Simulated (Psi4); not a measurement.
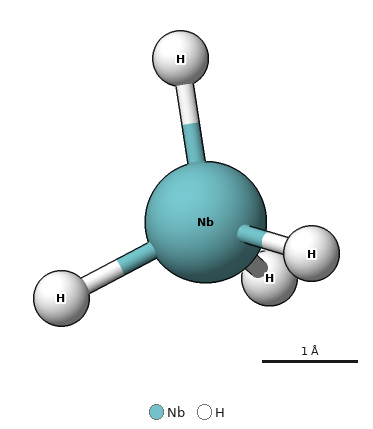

Fig. 1: The input geometry (ball-and-stick view, seen at a tilt). Sticks mark near contacts. Bond lengths as drawn: H–Nb 1.75 Å.

## NbH₄: single-point calculation (part 1 of 2)

The run: single-point calculation of NbH₄, multiplicity 2, SMILES [H][Nb]([H])([H])[H]. Method and program: OREMP2/def2-SVP, UHF, core potentials def2 (Psi4 1.11).

The geometry comes from this level: GFN2-xTB.

Input (run_ase.py)
```python
import numpy as np
from ase.calculators.psi4 import Psi4
from ase.io import read

atoms = read('h4nb.xyz')
calc = Psi4(atoms=atoms, method='oremp2', basis='def2-SVP', memory='1600MB', num_threads=1, charge=0, multiplicity=2, label='psi4-calc', reference='uhf')
calc.psi4.set_options({'scf_type': 'df', 'num_frozen_docc': 0, 'cc_type': 'df'})
atoms.calc = calc

print(f'energy: {atoms.get_potential_energy():.6f} eV')
```

File h4nb.xyz
```
5
H4Nb
Nb    -0.000030    -0.000030    -0.000020
H      0.010320    -0.016840     1.746530
H      1.643250     0.010760    -0.591780
H     -0.831130     1.429120    -0.563590
H     -0.822410    -1.423020    -0.591140
```

Run as:
```bash
python run_ase.py
```

Log
```
For method 'OREMP2', SCF Algorithm Type (re)set to DISK_DF.

   => Loading Basis Set <=

    Name: DEF2-SVP
    Role: ORBITAL
    Keyword: BASIS

    !!!  WARNING: ECP capability is in beta. Please check occupations closely.  !!!

         ---------------------------------------------------------
                                   SCF
                              UHF Reference
                        1 Threads,   1525 MiB Core
         ---------------------------------------------------------

  ==> Geometry <==

    Molecular point group: c1
    Full point group: C1

    Geometry (in Angstrom), charge = 0, multiplicity = 2:

       Center              X                  Y                   Z               Mass
    ------------   -----------------  -----------------  -----------------  -----------------
         NB          -0.000001559494    -0.000001455528    -0.000001039663    92.906373000000
         H            0.010348440506    -0.016811455528     1.746548960337     1.007825032230
         H            1.643278440506     0.010788544472    -0.591761039663     1.007825032230
         H           -0.831101559494     1.429148544472    -0.563571039663     1.007825032230
         H           -0.822381559494    -1.422991455528    -0.591121039663     1.007825032230

  Running in c1 symmetry.

  Rotational constants: A =      2.05611  B =      2.05610  C =      2.05601 [cm^-1]
  Rotational constants: A =  61640.47911  B =  61640.32148  C =  61637.70121 [MHz]
  Nuclear repulsion =   16.867599504221225

  Charge       = 0
  Multiplicity = 2
  Electrons    = 17
  Nalpha       = 9
  Nbeta        = 8

  ==> Algorithm <==

  SCF Algorithm Type is DISK_DF.
  DIIS enabled.
  MOM disabled.
  Fractional occupation disabled.
  Guess Type is SAD.
  Energy threshold   = 1.00e-08
  Density threshold  = 1.00e-08
  Integral threshold = 1.00e-12

  ==> Primary Basis <==

  Basis Set: DEF2-SVP
    Blend: DEF2-SVP
    Number of shells: 23
    Number of basis functions: 51
    Number of Cartesian functions: 56
    Spherical Harmonics?: true
    Max angular momentum: 3

  Core potential: DEF2-SVP
    Number of shells: 4
    Number of ECP primitives: 14
    Number of ECP core electrons: 28
    Max angular momentum: 3

   => Loading Basis Set <=

    Name: (DEF2-SVP AUX)
    Role: JKFIT
    Keyword: DF_BASIS_SCF

  ==> Integral Setup <==

  ==> DiskDFJK: Density-Fitted J/K Matrices <==

    J tasked:                  Yes
    K tasked:                  Yes
    wK tasked:                  No
    Integrals threads:           1
    Memory [MiB]:             1144
    Algorithm:                Core
    Integral Cache:           SAVE
    Schwarz Cutoff:          1E-12
    Fitting Condition:       1E-10

   => Auxiliary Basis Set <=

  Basis Set: (DEF2-SVP AUX)
    Blend: DEF2-UNIVERSAL-JKFIT
    Number of shells: 73
    Number of basis functions: 327
    Number of Cartesian functions: 464
    Spherical Harmonics?: true
    Max angular momentum: 6

  Minimum eigenvalue in the overlap matrix is 1.9722479936E-02.
  Reciprocal condition number of the overlap matrix is 4.5541200304E-03.
    Using symmetric orthogonalization.

  ==> Pre-Iterations <==

  SCF Guess: Superposition of Atomic Densities via on-the-fly atomic UHF (no occupation information).

   -------------------------
    Irrep   Nso     Nmo
   -------------------------
     A         51      51
   -------------------------
    Total      51      51
   -------------------------

  ==> Iterations <==

                           Total Energy        Delta E     RMS |[F,P]|

   @DF-UHF iter SAD:   -57.96692939908863   -5.79669e+01   0.00000e+00
   @DF-UHF iter   1:   -58.42372136405295   -4.56792e-01   6.68067e-03 ADIIS/DIIS
   @DF-UHF iter   2:   -58.51867485800938   -9.49535e-02   3.41668e-03 ADIIS/DIIS
   @DF-UHF iter   3:   -58.54767777754562   -2.90029e-02   1.30589e-03 ADIIS/DIIS
   @DF-UHF iter   4:   -58.56251115427297   -1.48334e-02   6.76056e-04 ADIIS/DIIS
   @DF-UHF iter   5:   -58.56798490440057   -5.47375e-03   4.00900e-04 ADIIS/DIIS
   @DF-UHF iter   6:   -58.56997719546342   -1.99229e-03   2.75571e-04 ADIIS/DIIS
   @DF-UHF iter   7:   -58.57134933363328   -1.37214e-03   1.73826e-04 ADIIS/DIIS
   @DF-UHF iter   8:   -58.57215643583925   -8.07102e-04   6.44109e-05 DIIS
   @DF-UHF iter   9:   -58.57223703246017   -8.05966e-05   2.16201e-05 DIIS
   @DF-UHF iter  10:   -58.57224386008888   -6.82763e-06   1.12471e-05 DIIS
   @DF-UHF iter  11:   -58.57224534311322   -1.48302e-06   6.96549e-06 DIIS
   @DF-UHF iter  12:   -58.57224607325670   -7.30143e-07   4.37321e-06 DIIS
   @DF-UHF iter  13:   -58.57224646146562   -3.88209e-07   1.93388e-06 DIIS
   @DF-UHF iter  14:   -58.57224651103895   -4.95733e-08   8.81194e-07 DIIS
   @DF-UHF iter  15:   -58.57224652048924   -9.45029e-09   5.32682e-07 DIIS
   @DF-UHF iter  16:   -58.57224652376540   -3.27616e-09   3.58870e-07 DIIS
   @DF-UHF iter  17:   -58.57224652604257   -2.27717e-09   1.97652e-07 DIIS
   @DF-UHF iter  18:   -58.57224652677677   -7.34197e-10   1.15949e-07 DIIS
   @DF-UHF iter  19:   -58.57224652700437   -2.27608e-10   9.03689e-08 DIIS
   @DF-UHF iter  20:   -58.57224652714270   -1.38328e-10   8.46027e-08 DIIS
   @DF-UHF iter  21:   -58.57224652733021   -1.87505e-10   8.20499e-08 DIIS
   @DF-UHF iter  22:   -58.57224652754228   -2.12076e-10   8.11047e-08 DIIS
   @DF-UHF iter  23:   -58.57224652766070   -1.18419e-10   8.10061e-08 DIIS
   @DF-UHF iter  24:   -58.57224652774875   -8.80505e-11   8.10111e-08 DIIS
   @DF-UHF iter  25:   -58.57224652768141    6.73381e-11   8.09952e-08 DIIS
   @DF-UHF iter  26:   -58.57224652762803    5.33831e-11   8.09845e-08 DIIS
   @DF-UHF iter  27:   -58.57224652761879    9.23706e-12   8.09831e-08 DIIS
   @DF-UHF iter  28:   -58.57224652761654    2.25953e-12   8.09820e-08 DIIS
   @DF-UHF iter  29:   -58.57224652761619    3.41061e-13   8.09821e-08 DIIS
   @DF-UHF iter  30:   -58.57224652761679   -5.96856e-13   8.09820e-08 DIIS
   @DF-UHF iter  31:   -58.57224652762613   -9.33653e-12   8.09852e-08 DIIS
   @DF-UHF iter  32:   -58.57224652759788    2.82441e-11   8.09764e-08 DIIS
   @DF-UHF iter  33:   -58.57224652752870    6.91855e-11   8.09584e-08 DIIS
   @DF-UHF iter  34:   -58.57224652745243    7.62697e-11   8.09378e-08 DIIS
   @DF-UHF iter  35:   -58.57224652700516    4.47272e-10   8.07693e-08 DIIS
   @DF-UHF iter  36:   -58.57224652285379    4.15137e-09   7.91354e-08 DIIS
   @DF-UHF iter  37:   -58.57224650146878    2.13850e-08   7.77411e-08 DIIS
   @DF-UHF iter  38:   -58.57224649930479    2.16399e-09   7.58466e-08 DIIS
   @DF-UHF iter  39:   -58.57224647384278    2.54620e-08   8.64331e-08 DIIS
   @DF-UHF iter  40:   -58.57224646544238    8.40041e-09   5.60188e-08 DIIS
   @DF-UHF iter  41:   -58.57224643902281    2.64196e-08   5.72263e-07 DIIS
   @DF-UHF iter  42:   -58.57224643870125    3.21556e-10   5.35397e-07 DIIS
   @DF-UHF iter  43:   -58.57224643884182   -1.40567e-10   4.90448e-07 DIIS
   @DF-UHF iter  44:   -58.57224643895324   -1.11420e-10   4.66769e-07 DIIS
   @DF-UHF iter  45:   -58.57224643913777   -1.84535e-10   3.99393e-07 DIIS
   @DF-UHF iter  46:   -58.57224643885089    2.86882e-10   1.84712e-07 DIIS
   @DF-UHF iter  47:   -58.57224643822254    6.28347e-10   7.96195e-08 DIIS
   @DF-UHF iter  48:   -58.57224643823272   -1.01750e-11   2.38109e-08 DIIS
   @DF-UHF iter  49:   -58.57224643823358   -8.59757e-13   4.00923e-09 DIIS
  Energy and wave function converged.

  ==> Post-Iterations <==

   @Spin Contamination Metric:   1.520247139E-02
   @S^2 Expected:                7.500000000E-01
   @S^2 Observed:                7.652024714E-01
   @S   Expected:                5.000000000E-01
   @S   Observed:                5.000000000E-01

    Orbital Energies [Eh]
    ---------------------

    Alpha Occupied:

       1A     -2.877516     2A     -1.804026     3A     -1.772779
       4A     -1.772679     5A     -0.468264     6A     -0.462127
       7A     -0.446867     8A     -0.446826     9A     -0.386672

    Alpha Virtual:

      10A      0.021741    11A      0.031655    12A      0.031684
      13A      0.032065    14A      0.100665    15A      0.160682
      16A      0.167545    17A      0.167568    18A      0.290668
      19A      0.332190    20A      0.336321    21A      0.341695
      22A      0.341724    23A      0.377584    24A      0.538450
      25A      0.541914    26A      0.541924    27A      0.724833
      28A      0.807622    29A      0.817523    30A      0.817552
      31A      1.163071    32A      1.163150    33A      1.188222
      34A      1.340393    35A      1.359192    36A      1.377529
      37A      1.377595    38A      1.564963    39A      1.875361
      40A      1.875371    41A      1.875785    42A      1.883788
      43A      1.884720    44A      1.945301    45A      1.945325
      46A      1.950759    47A      2.272128    48A      2.275735
      49A      2.275749    50A      2.636093    51A     36.747089

    Beta Occupied:

       1A     -2.824736     2A     -1.727193     3A     -1.727049
       4A     -1.681490     5A     -0.470780     6A     -0.452069
       7A     -0.447165     8A     -0.447152

    Beta Virtual:

       9A      0.039457    10A      0.040622    11A      0.040625
      12A      0.053910    13A      0.090696    14A      0.101127
      15A      0.170086    16A      0.173541    17A      0.173552
      18A      0.295598    19A      0.347017    20A      0.349951
      21A      0.349959    22A      0.386710    23A      0.413689
      24A      0.548124    25A      0.548159    26A      0.558612
      27A      0.723161    28A      0.819271    29A      0.819310
      30A      0.831270    31A      1.195288    32A      1.204401
      33A      1.204436    34A      1.353214    35A      1.403504
      36A      1.403549    37A      1.419215    38A      1.575256
      39A      1.873924    40A      1.873957    41A      1.878963
      42A      1.882355    43A      1.883236    44A      1.949063
      45A      1.955660    46A      1.955681    47A      2.278375
      48A      2.278379    49A      2.279254    50A      2.640963
      51A     36.749837

    Final Occupation by Irrep:
              A
    DOCC [     8 ]
    SOCC [     1 ]
    NA   [     9 ]
    NB   [     8 ]

  @DF-UHF Final Energy:   -58.57224643823358

   => Energetics <=

    Nuclear Repulsion Energy =             16.8675995042212250
    One-Electron Energy =                -130.6643034933089496
    Two-Electron Energy =                  55.2244575508541402
    Total Energy =                        -58.5722464382335772

  UHF NO Occupations:
  HONO-2 :    7  A 1.9983763
  HONO-1 :    8  A 1.9970192
  HONO-0 :    9  A 1.0000000
  LUNO+0 :   10  A 0.0029808
  LUNO+1 :   11  A 0.0016237
  LUNO+2 :   12  A 0.0016212
  LUNO+3 :   13  A 0.0006627

Computation Completed

Properties will be evaluated at   0.000000,   0.000000,   0.000000 [a0]

Properties computed using the SCF density matrix

 Multipole Moments:

 ------------------------------------------------------------------------------------
     Multipole            Electronic (a.u.)      Nuclear  (a.u.)        Total (a.u.)
 ------------------------------------------------------------------------------------

 L = 1.  Multiply by 2.5417464519 to convert [e a0] to [Debye]
 Dipole X            :         -0.0003219            0.0002334           -0.0000886
 Dipole Y            :         -0.0003441            0.0002178           -0.0001263
 Dipole Z            :         -0.0002461            0.0001556           -0.0000905
 Magnitude           :                                                    0.0001789

 ------------------------------------------------------------------------------------

	total time  =          1 seconds =       0.02 minutes
  Constructing Basis Sets for DFOCC...

   => Loading Basis Set <=
```

Cost: the Psi4 run behind this (5 atoms in its input) took 7.2 s of wall time on one thread of Intel Xeon 6975P-C (Granite Rapids). The host was shared with other jobs, which can slow a run.
